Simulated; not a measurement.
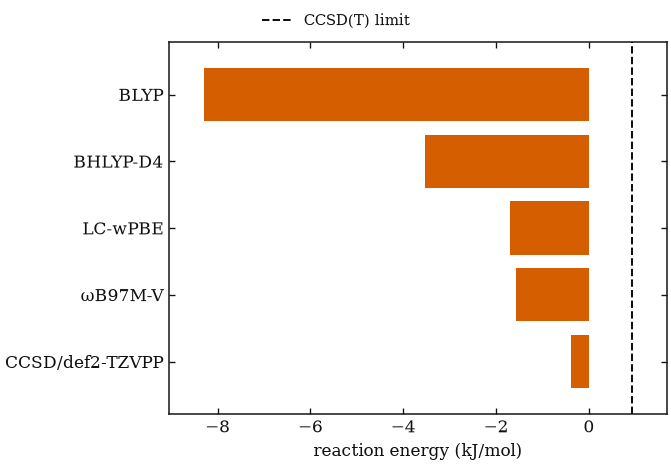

Electronic reaction energy of C₃H₆F₂ (CC(F)CF) + GeNH₅O ([NH2][GeH2][OH]) → CH₆FGeNO ([OH][GeH2][NH]CF) + C₂H₅F (CCF) (SMILES in brackets) at several levels (functionals in def2-TZVPP unless a basis is named), isolated molecules at PBE0-D4 triple-zeta geometries, minima by their frequencies, no zero-point or thermal terms. The line is frozen-core CCSD(T) at the basis limit (MP2 extrapolated from triple and quadruple zeta, plus CCSD(T) less MP2 in a smaller set). No dispersion term is added to BLYP and LC-wPBE. The distance of CCSD/def2-TZVPP to the limit includes basis error.

> Which level comes closest to the line (CCSD(T) limit), and which misses most?

Closest CCSD/def2-TZVPP (−0.4 kJ/mol), against 0.9 kJ/mol; farthest BLYP (−8.3 kJ/mol).

> Give the values.

```csv
level,kJ/mol,less CCSD(T) limit
BLYP,−8.3,−9.2
BHLYP-D4,−3.5,−4.5
LC-wPBE,−1.7,−2.6
ωB97M-V,−1.6,−2.5
CCSD/def2-TZVPP,−0.4,−1.3
CCSD(T) limit,0.9,0.0
```

Note: no scalar relativity up to krypton; outer-core shells are correlated without core-valence functions, which makes the correlated values less sure; one conformer of each flexible molecule.
